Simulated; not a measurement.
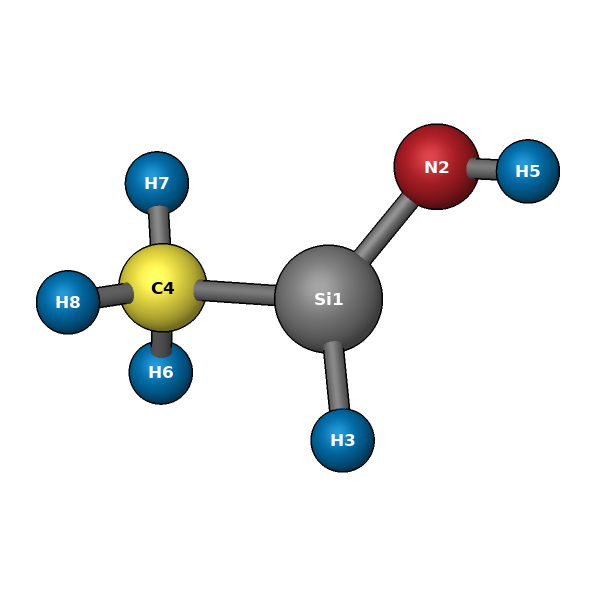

The questions are on Mulliken charges. Computed geometry: PBE0-D4/def2-TZVP optimisation. Level of theory: RKS PBE0-D4/def2-TZVP.

Question: Which atom carries the highest charge (most positive or least negative)?

Answer: Si1 (0.39 e).

Question: And the lowest?

Answer: N2 (−0.56 e).

List the Mulliken charges.

| atom | value (e) |
| --- | --- |
| Si1 | 0.39 |
| N2 | −0.56 |
| H3 | −0.02 |
| C4 | −0.49 |
| H5 | 0.22 |
| H6 | 0.15 |
| H7 | 0.17 |
| H8 | 0.15 |

Mulliken values depend strongly on the basis set and can even reverse the polarity of a bond.

Time and hardware: the PBE0-D4/def2-TZVP vibrational analysis behind this (8 atoms in its input) needed 22 s (wall time) on 4 threads of Intel Xeon 6975P-C. The host was shared, so the time is rough. The program was a development build.
